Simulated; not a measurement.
BNH₄ClF: geometry relaxation

System: BNH₄ClF.
Method: RHF/def2-SVP.

The input holds or restrains some coordinates. It belongs to a series of runs on one base structure; here: pulled along the bonds that form and break, towards end A.

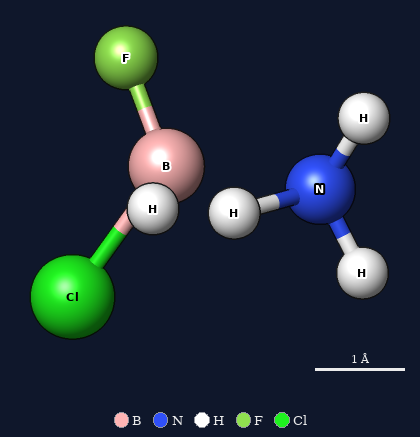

**Figure 1.** The starting structure (ball-and-stick view, seen at a tilt). Bond lengths as drawn: B–Cl 1.86 Å, B–F 1.32 Å and H–N 1.06 to 1.28 Å.

## The input
```yaml
crystal:
  periodic: [false, false, false]
  atoms:
    - { symbol: B, position_ang: [0.0, 0.0, 0.0] }
    - { symbol: "N", position_ang: [0.0, 0.0, 1.9] }
    - { symbol: H, position_ang: [-0.877, -0.2713, 2.43] }
    - { symbol: H, position_ang: [0.877, 0.2713, 2.43] }
    - { symbol: F, position_ang: [1.1431, 0.0, -0.66] }
    - { symbol: Cl, position_ang: [-1.6108, 0.0, -0.93] }
    - { symbol: H, position_ang: [-0.4335, 1.3459, 0.4698] }
    - { symbol: H, position_ang: [-0.3569, 1.1079, 1.3606] }
basis:
  gaussian: { orbitals: def2-SVP }
hamiltonian:
  xc: hf
relax:
  f_tol: 0.15
  max_steps: 25
  restrain:
    - { distance: [0, 6], at: 2.39, k: 30.0 }
    - { distance: [7, 1], at: 2.26, k: 30.0 }
    - { distance: [0, 1], at: 1.55, k: 30.0 }
    - { distance: [7, 6], at: 0.66, k: 30.0 }
```

Launch command:
```bash
dft run input.yaml --threads 1 --pin off --max-ram 2048MiB --backend cpu --events-out ev --progress --plain --runs-dir out
```

## Output
```
The last accepted step is kept in [file] (removed where the run ends without a failure and the disk answers)
Engine: dft, aarch64-unknown-linux-gnu
Functional definition: HF
  exchange = exact_x
  correlation = 0
862 factors; integrals over basis functions are off by at most 4.1e-4 eV
mean field evaluation 1: about -17413.9606 eV, gradient 3.3e1 eV
mean field evaluation 2: about -17414.0821 eV, gradient 3.3e1 eV
mean field evaluation 4: about -17416.6733 eV, gradient 2.9e0 eV
mean field evaluation 8: about -17416.7206 eV, gradient 3.0e-1 eV
mean field -17416.72144324 eV, -640.0527075614 hartree, gradient 6.1e-5 eV, S^2 0.000000; 0 other end points of the search recorded, 0 dependent functions left out
the calculation of the forces begins
reference -17416.72144324 eV, -640.0527075614 hartree; 21, 21 occupied and 59, 59 virtual orbitals, 862 factors
relax step   1: F+E_penalty+E_count = -17416.72144324 eV  Δ(F+E_penalty+E_count) = +0.000e0 eV  max|allowed force component| = 4.349e0 eV/Å  E_restraint = 29.36436580 eV  max|allowed force component, restraints' pulls added| = 2.560e1 eV/Å  Δτ_max = 0.0000 Å  (39 SCF iters, accepted)
  distance B 0 - H 6 = 1.4900 Å
  distance H 7 - N 1 = 1.2829 Å
  distance B 0 - N 1 = 1.9000 Å
  distance H 7 - H 6 = 0.9252 Å
these checks for a lower state are left out or cut short: starts, cluster_reference, orbital_swaps, neighbouring_geometries, increment
862 factors; integrals over basis functions are off by at most 5.2e-4 eV
mean field evaluation 16: about -17417.1579 eV, gradient 2.6e-2 eV
mean field -17417.33867082 eV, -640.0753902565 hartree, gradient 2.5e-5 eV, S^2 0.000000; 0 other end points of the search recorded, 0 dependent functions left out
[... from here on the field's lines of each further geometry are left out, up to the last ...]
relax step   2: F+E_penalty+E_count = -17417.33867082 eV  Δ(F+E_penalty+E_count) = -6.172e-1 eV  max|allowed force component| = 3.395e0 eV/Å  E_restraint = 14.20252885 eV  max|allowed force component, restraints' pulls added| = 2.103e1 eV/Å  Δτ_max = 0.1947 Å  (41 SCF iters, accepted)
relax step   3: F+E_penalty+E_count = -17418.48953915 eV  Δ(F+E_penalty+E_count) = -1.151e0 eV  max|allowed force component| = 3.142e0 eV/Å  E_restraint = 3.97007967 eV  max|allowed force component, restraints' pulls added| = 1.199e1 eV/Å  Δτ_max = 0.1948 Å  (36 SCF iters, accepted)
relax step   4: F+E_penalty+E_count = -17420.16910318 eV  Δ(F+E_penalty+E_count) = -1.680e0 eV  max|allowed force component| = 2.676e0 eV/Å  E_restraint = 0.23639628 eV  max|allowed force component, restraints' pulls added| = 4.008e0 eV/Å  Δτ_max = 0.1945 Å  (37 SCF iters, accepted)
relax step   5: F+E_penalty+E_count = -17420.92101466 eV  Δ(F+E_penalty+E_count) = -7.519e-1 eV  max|allowed force component| = 2.691e0 eV/Å  E_restraint = 0.14917893 eV  max|allowed force component, restraints' pulls added| = 3.504e0 eV/Å  Δτ_max = 0.2000 Å  (31 SCF iters, accepted)
relax step   6: F+E_penalty+E_count = -17421.12006482 eV  Δ(F+E_penalty+E_count) = -1.991e-1 eV  max|allowed force component| = 2.439e0 eV/Å  E_restraint = 0.17407317 eV  max|allowed force component, restraints' pulls added| = 1.833e0 eV/Å  Δτ_max = 0.1000 Å  (36 SCF iters, accepted)
relax step   7: F+E_penalty+E_count = -17421.37846743 eV  Δ(F+E_penalty+E_count) = -2.584e-1 eV  max|allowed force component| = 2.699e0 eV/Å  E_restraint = 0.13499470 eV  max|allowed force component, restraints' pulls added| = 7.076e-1 eV/Å  Δτ_max = 0.2000 Å  (34 SCF iters, accepted)
relax step   8: F+E_penalty+E_count = -17421.50464453 eV  Δ(F+E_penalty+E_count) = -1.262e-1 eV  max|allowed force component| = 2.707e0 eV/Å  E_restraint = 0.19447056 eV  max|allowed force component, restraints' pulls added| = 9.635e-1 eV/Å  Δτ_max = 0.1364 Å  (35 SCF iters, accepted)
relax step   9: F+E_penalty+E_count = -17421.51524050 eV  Δ(F+E_penalty+E_count) = -1.060e-2 eV  max|allowed force component| = 2.760e0 eV/Å  E_restraint = 0.18056513 eV  max|allowed force component, restraints' pulls added| = 7.950e-1 eV/Å  Δτ_max = 0.1068 Å  (34 SCF iters, accepted)
relax step  10: F+E_penalty+E_count = -17421.55133482 eV  Δ(F+E_penalty+E_count) = -3.609e-2 eV  max|allowed force component| = 2.957e0 eV/Å  E_restraint = 0.29597985 eV  max|allowed force component, restraints' pulls added| = 2.549e0 eV/Å  Δτ_max = 0.1980 Å  (35 SCF iters, rejected (line search))
relax step  11: F+E_penalty+E_count = -17421.51796082 eV  Δ(F+E_penalty+E_count) = -2.720e-3 eV  max|allowed force component| = 2.638e0 eV/Å  E_restraint = 0.16787486 eV  max|allowed force component, restraints' pulls added| = 1.819e-1 eV/Å  Δτ_max = 0.0988 Å  (34 SCF iters, accepted)
relax step  12: F+E_penalty+E_count = -17421.54350921 eV  Δ(F+E_penalty+E_count) = -2.555e-2 eV  max|allowed force component| = 2.612e0 eV/Å  E_restraint = 0.20968536 eV  max|allowed force component, restraints' pulls added| = 1.516e0 eV/Å  Δτ_max = 0.0978 Å  (36 SCF iters, rejected (line search))
the calculation of the forces begins
reference -17421.52227037 eV, -640.2291347040 hartree; 21, 21 occupied and 59, 59 virtual orbitals, 862 factors
relax step  13: F+E_penalty+E_count = -17421.52227037 eV  Δ(F+E_penalty+E_count) = -4.310e-3 eV  max|allowed force component| = 2.669e0 eV/Å  E_restraint = 0.16738522 eV  max|allowed force component, restraints' pulls added| = 5.899e-2 eV/Å  Δτ_max = 0.0489 Å  (36 SCF iters, accepted)
  distance B 0 - H 6 = 2.4028 Å
  distance H 7 - N 1 = 2.2773 Å
  distance B 0 - N 1 = 1.4600 Å
  distance H 7 - H 6 = 0.7109 Å
862 factors; integrals over basis functions are off by at most 5.1e-4 eV
mean field evaluation 128: about -17421.5126 eV, gradient 4.6e-1 eV
```

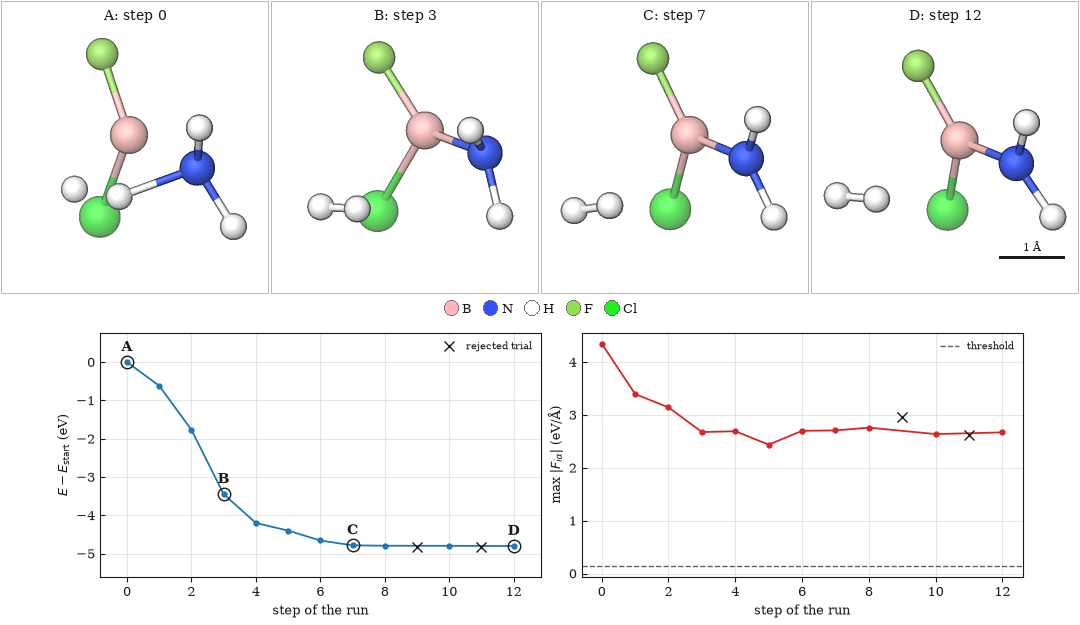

**Figure 2.** Frames of the restrained relaxation (ball-and-stick view, seen at a tilt) above the curves, on which the letters mark them (the first geometry is step 0 here and step 1 in the log).

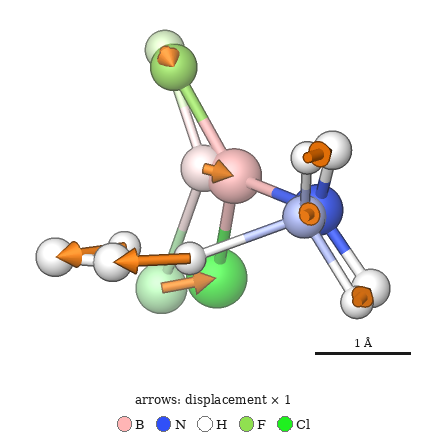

**Figure 3.** Start (faint) and end (solid) with the displacements as orange arrows, at true length (ball-and-stick view, seen at a tilt). The two geometries are laid on each other by the best rigid fit. After 12 geometry steps the energy has fallen by 4.801 eV. The largest force component goes from 4.3 to 2.7 eV/Å. The line search rejected the trial steps at points 9, 11 (counted from 0) and went back. H7 moves most after the best rigid fit: 0.85 Å. By element the largest moves are H 0.85 Å, Cl 0.59 Å, B 0.34 Å, N 0.32 Å, F 0.31 Å. Distances before and after: N2–H8 1.283 → 2.277 Å, B1–N2 1.900 → 1.460 Å, H7–H8 0.925 → 0.711 Å, B1–Cl6 1.860 → 1.769 Å. New bonds form: H7–H8 (0.93 → 0.71 Å). Among the angles that change: H3–N2–H4 120.0° → 115.6°. (Atoms are counted from 1 in the order of the input.)

```
mean field -17421.52227037 eV, -640.2291347040 hartree, gradient 5.6e-6 eV, S^2 0.000000; 1 other end points of the search recorded, 0 dependent functions left out
the calculation of the forces begins
reference -17421.52227037 eV, -640.2291347040 hartree; 21, 21 occupied and 59, 59 virtual orbitals, 862 factors
Total energy: -17421.52227037 eV, -640.2291347040 hartree
Atom 0 at    -0.038352    -0.177463     0.265886 Å, force     0.120572    -0.580068     2.669339 eV/Å
Atom 1 at    -0.013287    -0.288992     1.721374 Å, force     0.011909    -0.265580    -2.512856 eV/Å
Atom 2 at    -0.797133    -0.609369     2.250349 Å, force     0.036035     0.005871    -0.033766 eV/Å
Atom 3 at     0.830711    -0.151881     2.239058 Å, force    -0.012674    -0.010845    -0.021188 eV/Å
Atom 4 at     1.050551     0.152119    -0.385937 Å, force    -0.001394    -0.000493     0.008063 eV/Å
Atom 5 at    -1.509739    -0.530652    -0.649790 Å, force    -0.016305    -0.008198    -0.003517 eV/Å
Atom 6 at    -0.424071     2.186026     0.462117 Å, force    -0.177717     1.012299    -1.274349 eV/Å
Atom 7 at    -0.356781     1.874011     1.097341 Å, force     0.039575    -0.152985     1.168274 eV/Å
Dipole moment:     0.034780    -0.051532     0.535777 e Å
```

## Trajectory as extended XYZ (Å, eV, eV/Å), 13 frames, from step=1 to step=13
```
8
Properties=species:S:1:pos:R:3:forces:R:3 step=1 energy=-17416.72144
B     0.0000    0.0000    0.0000   -1.9355   4.3488   2.0777
N     0.0000    0.0000    1.9000   -0.6120   0.1749  -0.1449
H    -0.8770   -0.2713    2.4300    2.4320  -0.1509  -0.6786
H     0.8770    0.2713    2.4300   -1.9347  -1.3402  -0.8007
F     1.1431    0.0000   -0.6600   -0.6129  -0.8623   1.0460
Cl   -1.6108    0.0000   -0.9300    0.8615  -1.9001   0.3666
H    -0.4335    1.3459    0.4698    0.8511   1.4938  -2.3219
H    -0.3569    1.1079    1.3606    0.9506  -1.7639   0.4558
8
Properties=species:S:1:pos:R:3:forces:R:3 step=2 energy=-17417.33867
B     0.0211   -0.1125    0.0498   -1.0836   1.2937   3.3953
N     0.0391   -0.1362    1.8766    0.3238  -1.9139  -1.6733
H    -0.8527   -0.2790    2.4237    2.0745   0.0441  -1.2997
H     0.8597    0.2522    2.4213   -1.7829  -1.1709  -1.4009
F     1.1396   -0.0132   -0.6461   -1.2033  -0.4355   1.3878
Cl   -1.5927   -0.0245   -0.9184    1.8324  -1.1695   1.1718
H    -0.4768    1.5263    0.5290   -0.1162   1.9852   0.1129
H    -0.3954    1.2408    1.2646   -0.0448   1.3668  -1.6940
8
Properties=species:S:1:pos:R:3:forces:R:3 step=3 energy=-17418.48954
B     0.0492   -0.2537    0.1276   -0.8544   1.7367   3.1419
N     0.0865   -0.2959    1.8362   -0.1640  -0.3760  -1.8093
H    -0.8335   -0.2774    2.4004    2.4486  -0.1561  -2.0765
H     0.8420    0.2410    2.3971   -1.9268  -1.6343  -2.1697
F     1.1213   -0.0128   -0.6253   -1.0986  -0.8971   1.7156
Cl   -1.5610   -0.0310   -0.8946    1.9228  -1.2983   1.5524
H    -0.5198    1.6709    0.5729   -0.6091   2.7141  -3.1357
H    -0.4428    1.4126    1.1860    0.2816  -0.0890   2.7811
8
Properties=species:S:1:pos:R:3:forces:R:3 step=4 energy=-17420.16910
B     0.0665   -0.3255    0.2382   -0.9525   1.6893   1.3881
N     0.1122   -0.4126    1.7805   -0.0573   0.3933  -2.6764
H    -0.7464   -0.2884    2.3096    0.0746  -0.5738  -0.9407
H     0.7755    0.1730    2.3021    0.0622  -0.8947  -1.1904
F     1.1029   -0.0602   -0.5574   -0.4524  -0.8725   1.7140
Cl   -1.5094   -0.0874   -0.8361    1.4532  -1.2241   1.6582
H    -0.5703    1.8587    0.5687   -0.4014   1.6894  -2.2997
H    -0.4890    1.5961    1.1948    0.2737  -0.2068   2.3468
8
Properties=species:S:1:pos:R:3:forces:R:3 step=5 energy=-17420.92101
B     0.0164   -0.1702    0.2677   -0.4033  -1.7616   1.0000
N     0.0853   -0.4395    1.7496   -0.2621   1.1904  -2.6912
H    -0.7768   -0.3634    2.2655    0.0714  -0.2387  -0.3217
H     0.7917    0.0891    2.2537   -0.0537  -0.6161  -0.4521
F     1.1112   -0.0784   -0.4706   -0.4109   0.3342   0.9981
Cl   -1.5075   -0.2792   -0.8099    1.1716  -0.0051   1.4725
H    -0.6623    2.0218    0.6134   -0.5768   0.9661  -0.9226
H    -0.3161    1.6736    1.1310    0.4637   0.1309   0.9170
8
Properties=species:S:1:pos:R:3:forces:R:3 step=6 energy=-17421.12006
B     0.0095   -0.1985    0.2742   -0.3241  -1.6997   0.3476
N     0.0763   -0.4503    1.7261   -0.2512   0.9869  -2.4385
H    -0.7818   -0.3653    2.2279   -0.3507  -0.2700  -0.0087
H     0.7635    0.1012    2.2121    0.3217  -0.4469  -0.1497
F     1.1090   -0.0827   -0.4532   -0.3636   0.3499   0.8542
Cl   -1.5006   -0.3517   -0.8091    1.0997   0.1195   1.4427
H    -0.6877    2.0602    0.6664   -0.2192   0.4966  -0.3043
H    -0.2464    1.7408    1.1559    0.0874   0.4636   0.2567
8
Properties=species:S:1:pos:R:3:forces:R:3 step=7 energy=-17421.37847
B     0.0506   -0.2239    0.2339   -0.5956  -0.7011   2.6993
N     0.0498   -0.4051    1.6969    0.6372   0.2891  -2.6924
H    -0.8096   -0.3104    2.1831   -0.4042  -0.1775   0.1438
H     0.8285   -0.0850    2.2453    0.0056  -0.2289  -0.2353
F     1.1515   -0.0093   -0.4348    0.0404  -0.0190   0.0508
Cl   -1.5035   -0.3382   -0.6478    0.4291  -0.1500   0.0545
H    -0.6430    2.0532    0.5630   -0.5454   0.9867  -1.1373
H    -0.3823    1.7724    1.1608    0.4328   0.0006   1.1167
8
Properties=species:S:1:pos:R:3:forces:R:3 step=8 energy=-17421.50465
B     0.0275   -0.2006    0.2495   -0.0978  -0.4986   2.7070
N     0.0329   -0.3091    1.6944   -0.1320  -0.3170  -1.9425
H    -0.8010   -0.4358    2.2360    0.1477  -0.0181  -0.2370
H     0.8597   -0.1966    2.2395    0.1924  -0.0161  -0.0364
F     1.1399    0.0021   -0.4034    0.2178   0.0526  -0.1399
Cl   -1.4868   -0.3569   -0.6341   -0.2035  -0.1642  -0.2758
H    -0.6180    2.1028    0.4954   -0.4960   1.0178  -1.3378
H    -0.4124    1.8480    1.1231    0.3715  -0.0566   1.2625
8
Properties=species:S:1:pos:R:3:forces:R:3 step=9 energy=-17421.51524
B    -0.0024   -0.1884    0.2462    0.0064  -0.7298   2.7596
N     0.0143   -0.3044    1.6958   -0.2328  -0.2931  -1.9453
H    -0.8105   -0.4931    2.2399    0.3052   0.0392  -0.3112
H     0.8437   -0.1648    2.2370    0.0228  -0.0204  -0.1270
F     1.1054    0.0561   -0.4032    0.1197   0.1172  -0.1210
Cl   -1.4975   -0.4617   -0.6515   -0.0809  -0.0082  -0.1285
H    -0.5436    2.1424    0.5038   -0.4271   1.0312  -1.3607
H    -0.3674    1.8677    1.1326    0.2867  -0.1361   1.2341
8
Properties=species:S:1:pos:R:3:forces:R:3 step=10 energy=-17421.55134 accepted=F
B    -0.0349   -0.2128    0.2560    0.2154  -0.3595   2.2378
N     0.0083   -0.3289    1.7090   -0.7540  -0.4026  -2.9570
H    -0.7981   -0.5580    2.2495   -0.0064  -0.0658  -0.0127
H     0.8104   -0.0889    2.2283    0.6547   0.1435   0.3288
F     1.0472    0.1417   -0.4098   -0.2730  -0.1534   0.2241
Cl   -1.5182   -0.5479   -0.6769    0.2895  -0.0012   0.2783
H    -0.3545    2.2005    0.4949   -0.0794   0.3260   0.1020
H    -0.4183    1.8482    1.1494   -0.0468   0.5131  -0.2012
8
Properties=species:S:1:pos:R:3:forces:R:3 step=11 energy=-17421.51796
B    -0.0277   -0.1717    0.2678    0.1484  -0.6445   2.6378
N    -0.0015   -0.3025    1.7215   -0.0627  -0.2156  -2.3648
H    -0.8017   -0.5803    2.2543    0.1108   0.0180  -0.1307
H     0.8374   -0.1761    2.2513   -0.0084   0.0016  -0.0874
F     1.0650    0.1445   -0.3859   -0.0322  -0.0115   0.0398
Cl   -1.5079   -0.4968   -0.6444   -0.0170  -0.0133  -0.0164
H    -0.4727    2.1824    0.4590   -0.2835   1.0263  -1.2536
H    -0.3489    1.8542    1.0769    0.1447  -0.1610   1.1753
8
Properties=species:S:1:pos:R:3:forces:R:3 step=12 energy=-17421.54351 accepted=F
B    -0.0368   -0.1776    0.2651    0.2090  -0.5664   2.6125
N    -0.0059   -0.2918    1.7201   -0.0129  -0.2498  -2.5193
H    -0.7930   -0.5963    2.2515   -0.0193  -0.0331  -0.0163
H     0.8362   -0.1602    2.2411    0.0298   0.0161  -0.0392
F     1.0513    0.1512   -0.3925   -0.0732  -0.0221   0.0599
Cl   -1.5119   -0.5291   -0.6459   -0.0058  -0.0073   0.0075
H    -0.3759    2.1953    0.4550   -0.0447   0.5865  -0.3882
H    -0.4221    1.8623    1.1060   -0.0829   0.2761   0.2832
8
Properties=species:S:1:pos:R:3:forces:R:3 step=13 energy=-17421.52227
B    -0.0384   -0.1775    0.2659    0.1206  -0.5801   2.6693
N    -0.0133   -0.2890    1.7214    0.0119  -0.2656  -2.5129
H    -0.7971   -0.6094    2.2503    0.0360   0.0059  -0.0338
H     0.8307   -0.1519    2.2391   -0.0127  -0.0108  -0.0212
F     1.0506    0.1521   -0.3859   -0.0014  -0.0005   0.0081
Cl   -1.5097   -0.5307   -0.6498   -0.0163  -0.0082  -0.0035
H    -0.4241    2.1860    0.4621   -0.1777   1.0123  -1.2743
H    -0.3568    1.8740    1.0973    0.0396  -0.1530   1.1683
```

## Summary

```json
{"quantity": "outcome", "value": "converged under the restraints of the input"}
{"quantity": "total energy", "value": "−17421.5223 eV"}
{"quantity": "mean-field energy", "value": "−17421.5223 eV"}
{"quantity": "largest force (length of the vector) at the end, held atoms and coordinates included", "value": "2.734 eV/Å"}
{"quantity": "hardware", "value": "1 thread of Arm Neoverse V2, 24 GiB of memory available, shared host"}
{"quantity": "wall time", "value": "21 s"}
{"quantity": "peak memory", "value": "0.14 GiB"}
```
